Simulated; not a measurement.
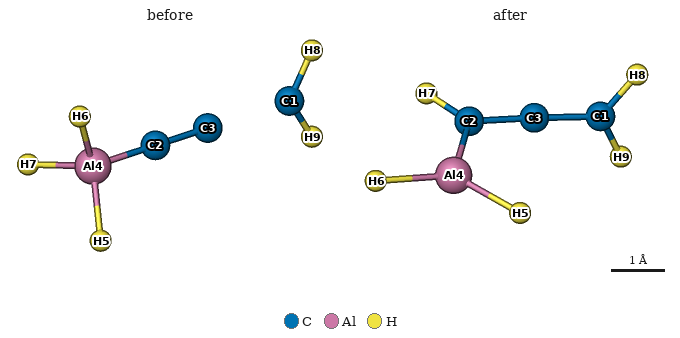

The structure of C$_{3}$H$_{5}$Al before (left) and after (right) a relaxation, at one scale.

A ball-and-stick model, seen from a free direction.



Method: RKS PBE-D4/def2-SVP.

The input:
```yaml
crystal:
  periodic: [false, false, false]
  atoms:
    - {symbol: C, position_ang: [-0.437903, -2.085899, 1.377236]}
    - {symbol: C, position_ang: [0.100107, 0.468411, -0.310631]}
    - {symbol: C, position_ang: [-0.110950, -0.529142, 0.349508]}
    - {symbol: Al, position_ang: [0.350014, 1.657864, -1.096301]}
    - {symbol: H, position_ang: [1.277928, 2.608582, -0.357715]}
    - {symbol: H, position_ang: [0.989112, 1.308920, -2.430539]}
    - {symbol: H, position_ang: [-0.948828, 2.396791, -1.374505]}
    - {symbol: H, position_ang: [-0.386076, -3.036797, 0.911720]}
    - {symbol: H, position_ang: [-0.669296, -1.990476, 2.407261]}
basis:
  gaussian: {orbitals: def2-SVP}
hamiltonian: {xc: pbe, dispersion: d4}
relax: {f_tol: 0.03, max_steps: 250}
```

Run as
```bash
dft run in.yaml --threads 2 --pin off --events-out ev --progress --plain --max-ram 4352MiB
```

Q: Summarise the run.

A: Over 36 accepted moves (42 points after the start) the energy falls by 249.6 kcal/mol. The largest force component goes from 18 to 0.016 eV/Å. The line search rejected the trial steps at points 4, 15, 22, 35, 37, 39 of the run, counted from 0. The forces were under the threshold at step 33 (counted from 0), but the run went on from there. The largest move after the best rigid fit is that of H7, 1.94 Å. Largest moves by element: H 1.94 Å, C 0.83 Å, Al 0.60 Å. Among the contacts that change: C2–H7 2.439 → 1.108 Å, Al4–H7 1.520 → 2.724 Å, C1–C3 1.894 → 1.319 Å, C2–Al4 1.447 → 1.951 Å. New bonds form, among them: C1–C3 (1.89 → 1.32 Å), C2–H7 (2.44 → 1.11 Å). Bonds break, among them: Al4–H7 (1.52 → 2.72 Å). Among the angles between lasting bonds that change: C3–C2–Al4 179.9° → 117.8°, H5–Al4–H6 108.3° → 122.0°, C2–Al4–H6 111.1° → 119.7°.

Time and hardware: a run of the calculation behind this (9 atoms in its input) needed 53 s on 2 threads of Arm Neoverse V1. The host was shared, so the time is rough. The program was a development build.
